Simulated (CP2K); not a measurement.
## Core excitations of pyrazine

Aim: the absorption lines of gas-phase pyrazine (C K edge), atom by atom, and how they depend on functional, basis and the core-level correction.

Main program and level: CP2K 2026.2; linear-response TDDFT with core-valence separation, all-electron GAPW.

### Step 1. Starting point

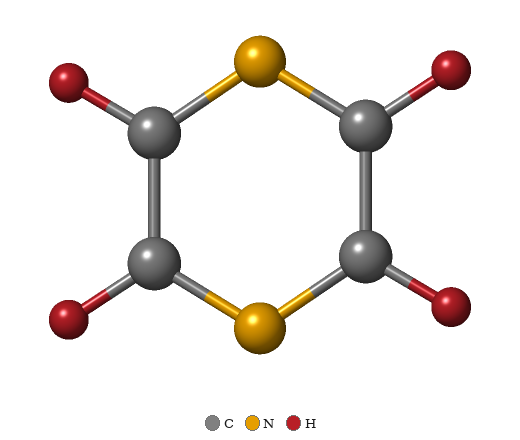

The cell as given, tilted (carbon grey, nitrogen orange, hydrogen red).

Bond lengths: C1–C2 1.385 Å, C2–N3 1.353 Å, N3–C4 1.353 Å, C4–C5 1.385 Å, C1–N6 1.353 Å, C5–N6 1.353 Å, C1–H7 1.084 Å, C2–H8 1.084 Å, C4–H9 1.084 Å, C5–H10 1.084 Å. Angles: C1–C2–N3 122.4°, C1–C2–H8 121.5°, N3–C2–H8 116.1°, C2–C1–N6 122.4°, C2–C1–H7 121.5°, N6–C1–H7 116.1°, C2–N3–C4 115.2°, N3–C4–C5 122.4°, N3–C4–H9 116.1°, C5–C4–H9 121.5°, C4–C5–N6 122.4°, C4–C5–H10 121.5°, N6–C5–H10 116.1°, C1–N6–C5 115.2°.

### Step 2. Geometry

The start structure is a rough guess, built from the bonding pattern.

File run.inp:

```
&GLOBAL
  PROJECT mol
  RUN_TYPE GEO_OPT
  PRINT_LEVEL LOW
  PREFERRED_DIAG_LIBRARY SCALAPACK
&END GLOBAL
&MOTION
  &GEO_OPT
    OPTIMIZER BFGS
    MAX_ITER 60
    MAX_FORCE 6.0E-4
    MAX_DR 6.0E-3
    RMS_DR 3.0E-3
  &END GEO_OPT
&END MOTION
&FORCE_EVAL
  &DFT
    BASIS_SET_FILE_NAME BASIS_MOLOPT_UZH
    POTENTIAL_FILE_NAME POTENTIAL_UZH
    CHARGE 0
    &MGRID
      CUTOFF 320
      REL_CUTOFF 40
    &END MGRID
    &SCF
      EPS_SCF 1.0E-6
      MAX_SCF 60
    &END SCF
    &XC
      &XC_FUNCTIONAL PBE
      &END XC_FUNCTIONAL
    &END XC
  &END DFT
  &SUBSYS
    &CELL
      ABC 12 12 12
      PERIODIC XYZ
    &END CELL
    &TOPOLOGY
      &CENTER_COORDINATES
      &END CENTER_COORDINATES
    &END TOPOLOGY
    &COORD
      C     1.109200   -0.743000    0.036900
      C     1.171600    0.640700    0.020900
      N     0.063900    1.416300   -0.016400
      C    -1.109200    0.743000   -0.036900
      C    -1.171600   -0.640700   -0.020900
      N    -0.063900   -1.416300    0.016400
      H     2.006200   -1.350500    0.066800
      H     2.119800    1.165500    0.037700
      H    -2.006200    1.350500   -0.066800
      H    -2.119800   -1.165500   -0.037700
    &END COORD
    &KIND C
      BASIS_SET TZV2P-MOLOPT-PBE-GTH-q4
      POTENTIAL GTH-PBE-q4
    &END KIND
    &KIND N
      BASIS_SET TZV2P-MOLOPT-PBE-GTH-q5
      POTENTIAL GTH-PBE-q5
    &END KIND
    &KIND H
      BASIS_SET TZV2P-MOLOPT-PBE-GTH-q1
      POTENTIAL GTH-PBE-q1
    &END KIND
  &END SUBSYS
&END FORCE_EVAL
```

Run with:

```sh
$ OMP_NUM_THREADS=4 cp2k.psmp -i run.inp -o run.out
```

Numbers of over 12 decimals in the logs are rounded to 6 here.

Output:

```text
 [... set-up and first SCF ...]
    13 DIIS/Diag.  0.11E-05    0.9     0.00000069       -44.9883410439 -2.58E-11
  *** SCF run converged in    13 steps ***
  Electronic density on regular grids:        -30.0000000001       -0.0000000001
  Core density on regular grids:               29.9999999980       -0.0000000020
  Total charge density on r-space grids:       -0.0000000021
  Total charge density g-space grids:          -0.0000000021
  Overlap energy of the core charge distribution:               2.30236e-06
[...]
Total charge density on r-space grids:       -0.0000000020
  Total charge density g-space grids:          -0.0000000020
  Overlap energy of the core charge distribution:               1.89896e-06
  Self energy of the core charge distribution:               -108.647102
  Core Hamiltonian energy:                                     33.139718
  Hartree energy:                                              43.902901
  Exchange-correlation energy:                                -13.384645
  Total energy:                                               -44.989126
 ENERGY| Total FORCE_EVAL ( QS ) energy [hartree]            -44.989126
```

The job ended after 58 s (4 threads of Arm Neoverse V1, shared host; peak memory 1.1 GiB; 2.3 min of CPU time).

The optimisation converged. Bond lengths (Å): C1–C2 1.398, C1–N6 1.342, C2–N3 1.343, N3–C4 1.342, C4–C5 1.398, C5–N6 1.343, C–H 1.093.

### Step 3. C K edge, PBEh(45%), aug-cc-pVDZ

One atom of each bonding pattern is excited: C1 (bonded to C, N and H), counted 4 times.

File run.inp:

```
&GLOBAL
  PROJECT mol
  RUN_TYPE ENERGY
  PRINT_LEVEL LOW
  PREFERRED_DIAG_LIBRARY SCALAPACK
&END GLOBAL
&FORCE_EVAL
  &DFT
    BASIS_SET_FILE_NAME EMSL_BASIS_SETS
    POTENTIAL_FILE_NAME POTENTIAL
    AUTO_BASIS RI_XAS MEDIUM
    CHARGE 0
    &MGRID
      CUTOFF 300
      REL_CUTOFF 50
      NGRIDS 5
    &END MGRID
    &QS
      METHOD GAPW
    &END QS
    &POISSON
      PERIODIC NONE
      PSOLVER WAVELET
    &END POISSON
    &SCF
      SCF_GUESS ATOMIC
      EPS_SCF 1.0E-07
      MAX_SCF 60
    &END SCF
    &XC
      &XC_FUNCTIONAL
        &HYB_GGA_XC_PBEH
          _BETA 0.45
        &END HYB_GGA_XC_PBEH
      &END XC_FUNCTIONAL
      &HF
        FRACTION 0.45
        &MEMORY
          MAX_MEMORY 6000
        &END MEMORY
      &END HF
    &END XC
    &XAS_TDP
      &DONOR_STATES
        DEFINE_EXCITED BY_INDEX
        ATOM_LIST 1
        STATE_TYPES 1s
        N_SEARCH 6
        LOCALIZE
      &END DONOR_STATES
      TAMM_DANCOFF T
      N_EXCITED 30
      GRID C 150 200
      &KERNEL
        RI_REGION 3
        &XC_FUNCTIONAL
          &HYB_GGA_XC_PBEH
            _BETA 0.45
          &END HYB_GGA_XC_PBEH
        &END XC_FUNCTIONAL
        &EXACT_EXCHANGE
          FRACTION 0.45
        &END EXACT_EXCHANGE
      &END KERNEL
    &END XAS_TDP
    &LOCALIZE
    &END LOCALIZE
  &END DFT
  &SUBSYS
    &CELL
      ABC 13 13 13
      PERIODIC NONE
    &END CELL
    &TOPOLOGY
      &CENTER_COORDINATES
      &END CENTER_COORDINATES
    &END TOPOLOGY
    &COORD
      C     1.106434   -0.746734    0.040622
      C     1.165447    0.650305    0.017777
      N     0.059523    1.411278   -0.025549
      C    -1.106434    0.746734   -0.040622
      C    -1.165447   -0.650305   -0.017777
      N    -0.059523   -1.411278    0.025549
      H     2.016957   -1.350186    0.070492
      H     2.126305    1.170465    0.035292
      H    -2.016957    1.350186   -0.070492
      H    -2.126305   -1.170465   -0.035292
    &END COORD
    &KIND C
      BASIS_SET aug-cc-pVDZ
      POTENTIAL ALL
    &END KIND
    &KIND N
      BASIS_SET aug-cc-pVDZ
      POTENTIAL ALL
    &END KIND
    &KIND H
      BASIS_SET aug-cc-pVDZ
      POTENTIAL ALL
    &END KIND
  &END SUBSYS
&END FORCE_EVAL
```

Output:

```text
[banner, memory and clock lines left out]
 [... set-up lines ...]
 [... banner ...]
 TOTAL NUMBERS AND MAXIMUM NUMBERS
  Total number of            - Atomic kinds:                                   3
                             - Atoms:                                         10
                             - Shell sets:                                    68
                             - Shells:                                        74
                             - Primitive Cartesian functions:                130
                             - Cartesian basis functions:                    186
                             - Spherical basis functions:                    174
  Maximum angular momentum of the orbital basis functions:                     2
 SCF PARAMETERS         Density guess:                                    ATOMIC
                        max_scf:                                              60
                        max_scf_history:                                       0
                        max_diis:                                              4
                        eps_scf:                                        1.00E-07
                        eps_scf_history:                                0.00E+00
                        eps_diis:                                       1.00E-01
                        eps_eigval:                                     1.00E-05
                        level_shift [a.u.]:                             0.000000
                        Mixing method:                           DIRECT_P_MIXING
                        No outer SCF
 Extrapolation method: initial_guess
 Number of electrons:                                                         42
 Number of occupied orbitals:                                                 21
 Number of molecular orbitals:                                                21
 Number of orbital functions:                                                174
 Number of independent orbital functions:                                    174
 SCF WAVEFUNCTION OPTIMIZATION
  Step     Update method      Time    Convergence         Total energy    Change
     1 P_Mix/Diag. 0.40E+00    8.6     0.40792390      -265.8831133359 -2.66E+02
     2 P_Mix/Diag. 0.40E+00    2.2     0.19068345      -264.9358340447  9.47E-01
     3 P_Mix/Diag. 0.40E+00    2.2     0.11067782      -264.5028581232  4.33E-01
     4 P_Mix/Diag. 0.40E+00    2.0     0.09064681      -264.2941279138  2.09E-01
     5 DIIS/Diag.  0.66E-02    2.0     0.10301615      -264.1878844565  1.06E-01
     6 P_Mix/Diag. 0.40E+00    2.0     0.00235859      -264.0567025664  1.31E-01
     7 DIIS/Diag.  0.26E-03    2.0     0.00278119      -264.0567098255 -7.26E-06
     8 DIIS/Diag.  0.29E-03    2.1     0.00065673      -264.0567221633 -1.23E-05
     9 DIIS/Diag.  0.76E-03    2.1     0.00109667      -264.0567208597  1.30E-06
    10 DIIS/Diag.  0.32E-04    2.1     0.00003594      -264.0567224309 -1.57E-06
    11 DIIS/Diag.  0.27E-04    2.1     0.00003229      -264.0567224316 -7.15E-10
    12 DIIS/Diag.  0.32E-05    2.2     0.00000206      -264.0567224329 -1.27E-09
    13 DIIS/Diag.  0.14E-05    2.1     0.00000089      -264.0567224329 -1.75E-11
    14 DIIS/Diag.  0.11E-05    2.0     0.00000040      -264.0567224329 -7.96E-13
    15 DIIS/Diag.  0.16E-06    2.1     0.00000011      -264.0567224329 -1.19E-12
    16 DIIS/Diag.  0.12E-07    2.0     0.00000002      -264.0567224329 -1.71E-13
  *** SCF run converged in    16 steps ***
  Electronic density on regular grids:        -30.8097581717       11.1902418283
  Core density on regular grids:               42.0000000000       -0.0000000000
  Hard and soft densities (Lebedev):         -212.8203953524     -201.6301532275
  Total Rho_soft + Rho1_hard - Rho1_soft      -42.0000002966
  Total charge density (r-space):              -0.0000002966
  Total Rho_soft + Rho0_soft (g-space):        -0.0000003556
  Overlap energy of the core charge distribution:               6.9972e-06
  Self energy of the core charge distribution:               -217.692036
  Core Hamiltonian energy:                                    -42.394199
  Hartree energy:                                              82.969519
  Exchange-correlation energy:                                 -8.211325
  Hartree-Fock Exchange energy:                               -15.884008
  GAPW| Exc from hard and soft atomic rho1:                   -12.558810
  GAPW| local Eh = 1 center integrals:                        -50.285871
  Total energy:                                              -264.056722
  !===========================================================================!
  !                              XAS TDP                                      !
  !    Starting TDDFPT driven X-rays absorption spectroscopy calculations     !
  !===========================================================================!
  # Create and initialize the XAS_TDP environment
 LOCALIZE| The spread relative to a set of orbitals is computed
 LOCALIZE| Orbitals to be localized: Those with index between          1 and        6
 LOCALIZE| Spread defined by the Berry phase operator
 LOCALIZE| Optimal unitary transformation generated by Jacobi algorithm
  XAS_TDP| Reference calculation: Restricted Closed-Shell Kohn-Sham
  XAS_TDP| Tamm-Dancoff Approximation (TDA): On
  XAS_TDP| Transition Dipole Representation: VELOCITY
  XAS_TDP| EPS_PGF_XAS: 1.0E-05 (= EPS_PGF_ORB)
  XAS_TDP| EPS_FILTER: 1.0E-10
  XAS_TDP| Radial Grid(s) Info: Kind,  na,  nr
                                   C, 150, 200
  XAS_TDP| RI Region's Radius:  3.00 Ang
  XAS_TDP| XC Kernel Functional(s) used for the kernel:
 [... set-up lines ...]
  XAS_TDP| Exact Exchange Kernel: Yes
  EXACT_EXCHANGE| Scale: 0.450
  EXACT_EXCHANGE| Potential : Coulomb
  EXACT_EXCHANGE| EPS_SCREENING: 1.0E-08
  XAS_TDP| Overlap matrix occupation:  1.00
  # Localizing core orbitals for better identification
    Spread Functional     sum_in -w_i ln(|z_in|^2)    sum_in w_i(1-|z_in|^2)
                          sum_in w_i(1-|z_in|^2)/n
    Initial Spread (Berry) :                42.6526621054       36.0571816609
                                             6.0095302768
    Localization by iterative Jacobi rotation
    Localization  for spin   1 converged in      4 iterations
    Spread Functional     sum_in -w_i ln(|z_in|^2)    sum_in w_i(1-|z_in|^2)
                          sum_in w_i(1-|z_in|^2)/n
    Total Spread (Berry) :                   0.5355044188        0.5349726522
                                             0.0891621087
  # Diagonalize localized MOs wrt the KS matrix in the subspace of each excited
    atom for better donor state identification.
  # Assign the relevant subset of the    6  lowest energy MOs to excited atoms
                    Associated    Associated        Distance to   MO spread (Ang^2)
  Spin  MO index    atom index     atom kind    MO center (Ang)   -w_i ln(|z_ij|^2)
     1         5             1             C          6.511E-05           2.757E-02
  # Integrating the xc kernel on the atomic grids ...
      Excited atom, natoms in RI_REGION:
                 1                    8
  # Computing the RI 3-center Coulomb integrals ...
  # Computing the RI 3-center Exchange integrals for batch    1(/   1) of 1 atoms of kind: C
  # Start of calculations for donor state of type 1s for atom   1 of kind C
    The following localized MO(s) have been associated with the donor state(s)
    based on the overlap with the components of a minimal STO basis:
                                             Spin   MO index     overlap(sum)
                                                1          5          0.99171
    The next best overlap for spin 1 is 0.00000 for MO with index    1
    Mulliken population analysis retricted to the associated MO(s) yields:
                                                  Spin  MO index     charge
                                                     1         5      0.992
    Calculations done:
    First singlet XAS excitation energy (eV):                281.605343
  !===========================================================================!
  !     End of TDDFPT driven X-rays absorption spectroscopy calculations      !
  !===========================================================================!
 ENERGY| Total FORCE_EVAL ( QS ) energy [hartree]           -264.056722
```

Run time: 47 s. Hardware: 4 threads; peak memory 2 GiB.

174 basis functions. The leading line of an atom is its first one with 35 % of the strongest within 2.5 eV of its lowest line over the strength cut. The first lines with a strength over 0.0015, states within 0.01 eV together:

```csv
atom,energy (eV),states,"strength, one atom"
"C1 (bonded to C, N and H), 4 alike",281.61,1,0.0522
,283.35,1,0.0037
,285.38,1,0.0125
,286.45,1,0.0028
,287.02,2,0.0069
,287.61,1,0.0042
,288.22,1,0.0069
```

On this uncorrected scale the thresholds (GW2X ionisation energy less its shift, from the run below) lie at C1 287.4 eV; lines above them are discretised continuum.

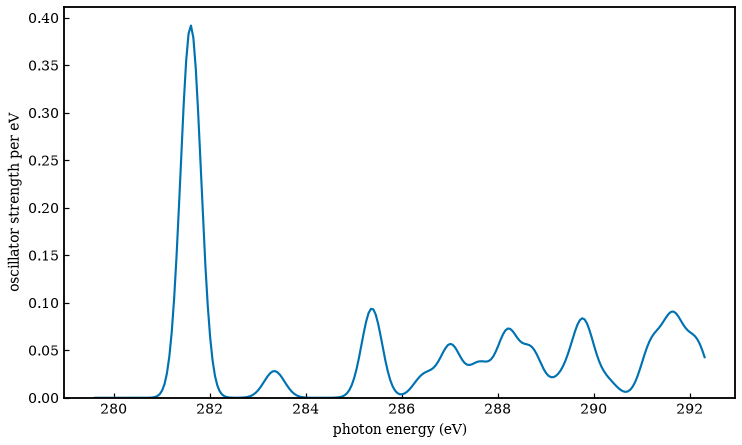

The C K spectrum of all atoms, Gaussian full width 0.5 eV.

### Step 4. GW2X correction, C K edge

Changed: GW2X switched on. The orbitals of the earlier run with this functional and basis are copied in, so most of the SCF is skipped.

Edit run.inp of step 3 so:

```diff
@@ -25,3 +25,3 @@
     &SCF
-      SCF_GUESS ATOMIC
+      SCF_GUESS RESTART
       EPS_SCF 1.0E-07
@@ -64,2 +64,4 @@
       &END KERNEL
+      &GW2X
+      &END GW2X
     &END XAS_TDP
```

Output:

```text
 [... SCF ...]
 Total energy:                                              -264.056722
 [...]
  # Start of calculations for donor state of type 1s for atom   1 of kind C
    The following localized MO(s) have been associated with the donor state(s)
    based on the overlap with the components of a minimal STO basis:
                                             Spin   MO index     overlap(sum)
                                                1          5          0.99171
    The next best overlap for spin 1 is 0.00000 for MO with index    1
    Mulliken population analysis retricted to the associated MO(s) yields:
                                                  Spin  MO index     charge
                                                     1         5      0.992
    - GW2X correction for donor MO with spin  1 and MO index    5:
                             iteration                convergence (eV)
                                     1                       11.199724
                                     2                        2.145210
                                     3                        0.030049
                                     4                        0.000005
      Final GW2X shift for this donor MO (eV):   5.727160
    Calculations done:
    First singlet XAS excitation energy (eV):                287.332504
    Ionization potentials for XPS (GW2X):                    293.139762
  !===========================================================================!
  !     End of TDDFPT driven X-rays absorption spectroscopy calculations      !
  !===========================================================================!
 ENERGY| Total FORCE_EVAL ( QS ) energy [hartree]           -262.700375
```

Elapsed: 16 s, on 4 threads; peak memory 1.9 GiB; 41 s of CPU time.

The closing ENERGY line (-262.700 Ha) differs from the SCF total energy (-264.057 Ha); it is printed after the GW2X step and isn't used here.

Against PBEh(45%) in aug-cc-pVDZ, the leading line moves by +5.72 eV, to 287.33 eV.

```csv
atom,GW2X shift (eV),core ionisation energy (eV),leading line (eV),term value (eV)
C1,5.73,293.14,287.33,5.81
```

### Step 5. Another basis, C K edge

Changed: basis from aug-cc-pVDZ to aug-pc-1.

Edit run.inp of step 3 so:

```diff
@@ -90,3 +90,3 @@
     &KIND C
-      BASIS_SET aug-cc-pVDZ
+      BASIS_SET aug-pc-1
       POTENTIAL ALL
@@ -94,3 +94,3 @@
     &KIND N
-      BASIS_SET aug-cc-pVDZ
+      BASIS_SET aug-pc-1
       POTENTIAL ALL
@@ -98,3 +98,3 @@
     &KIND H
-      BASIS_SET aug-cc-pVDZ
+      BASIS_SET aug-pc-1
       POTENTIAL ALL
```

Output:

```text
 [... SCF ...]
 Total energy:                                              -263.980119
 [...]
  # Start of calculations for donor state of type 1s for atom   1 of kind C
    The following localized MO(s) have been associated with the donor state(s)
    based on the overlap with the components of a minimal STO basis:
                                             Spin   MO index     overlap(sum)
                                                1          5          0.99205
    The next best overlap for spin 1 is 0.00000 for MO with index    1
    Mulliken population analysis retricted to the associated MO(s) yields:
                                                  Spin  MO index     charge
                                                     1         5      0.992
    Calculations done:
    First singlet XAS excitation energy (eV):                281.329413
  !===========================================================================!
  !     End of TDDFPT driven X-rays absorption spectroscopy calculations      !
  !===========================================================================!
 ENERGY| Total FORCE_EVAL ( QS ) energy [hartree]           -263.980119
```

Wall time 47 s (4 threads); peak memory 2 GiB; 2 min of CPU time.

Against PBEh(45%) in aug-cc-pVDZ, the leading line moves by -0.28 eV, to 281.33 eV; the strength of C1's goes from 0.0522 to 0.0551.

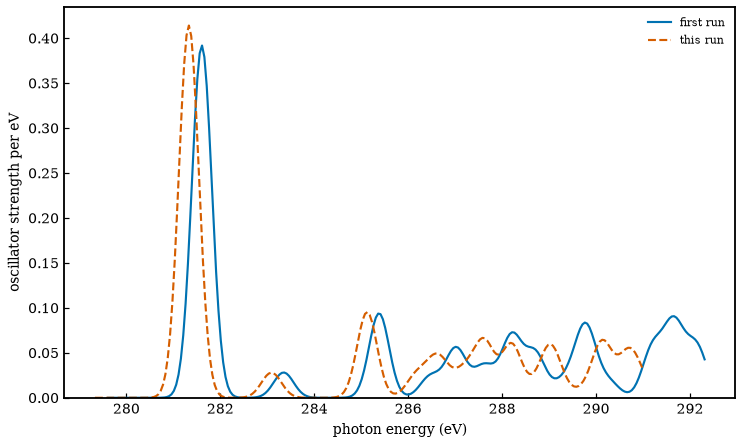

This run beside the first.

### Step 6. The C K edge level by level

```csv
level,exact exchange (%),C1 (eV)
PBEh(45%),45,281.61
PBEh(45%) + GW2X,45,287.33
```

Leading lines.

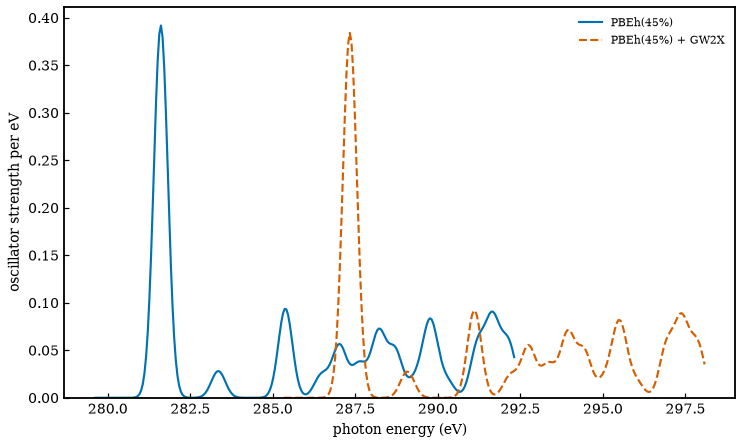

The spectrum at each level.

### Step 7. Results

```
C 1s ionisation energy, PBEh(45%) + GW2X  : C1 293.14 eV
C K edge, leading lines, PBEh(45%) + GW2X : C1 287.33 eV
```

What this shows: Lines are vertical, at one geometry, with no vibrational structure. GW2X ionisation energies and lines can be off by 1 to 2 eV either way, and a good line position may hide errors that cancel. These values hold no scalar relativity, about 0.1 eV for C 1s. Rydberg lines, and the discretised continuum above threshold, depend on the basis and the box.

[Banner, clock and machine lines of the logs are left out without a mark of their own.]

[Logs are printed without paths, hosts, clocks, repeated set-up lines and the standing remarks that a program may print on its own settings, such as how far it seeks lower states.]

[Hosts, paths, dates, database ids (printed as entryN), source tags and the programs' standing remarks are cut or masked in the printed files.]
